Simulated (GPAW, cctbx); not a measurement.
# What bonds do to a routine refinement of RbH

RbH in the cubic space group Fm3̄m, with a = 6.018 Å. X-ray intensities were simulated from a density by PBE in GPAW (a 550 eV cutoff and 7 × 7 × 7 k-points), with known thermal motion and noise (60,000 counts for the strongest reflection, and 0.5 % on top), and then refined in cctbx with spherical atoms, as is usual. The goodness of fit tells how far the misfit exceeds the noise, for three ranges of the data; d is the spacing of the reflecting planes.

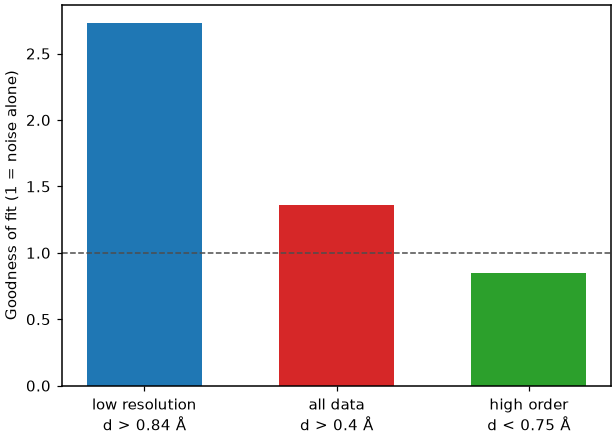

With the low-resolution data alone the goodness of fit is 2.7, with the high-order data 0.8. The shared and shifted outer electrons show at low angles; at high angles the cores do nearly all of the scattering, and they stay spherical.

| data | unique reflections | goodness of fit | R1 (%) |
| --- | --- | --- | --- |
| low resolution | 21 | 2.73 | 0.26 |
| all data | 122 | 1.36 | 0.19 |
| high order | 96 | 0.85 | 0.15 |

Whether RbH takes this structure at room conditions isn't tested here.

Measured cost of the runs behind these results (RbH), all on 1 thread of Intel Xeon at 2.80GHz (Skylake/Cascade Lake), shared host:

| program | run | level | atoms | k-mesh | cutoff | runs | wall time |
| --- | --- | --- | --- | --- | --- | --- | --- |
| GPAW | SCF and density | PBE | 2 | 7×7×7 | 550 eV | 1 | 14 s |
| cctbx | simulated reflections | – | – | – | – | 1 | 0.5 s |
| cctbx | refinement | – | – | – | – | 3 | 0.69 to 0.78 s each |

Each time is that of one step. Some steps read the files of earlier runs, which need not all be listed here.
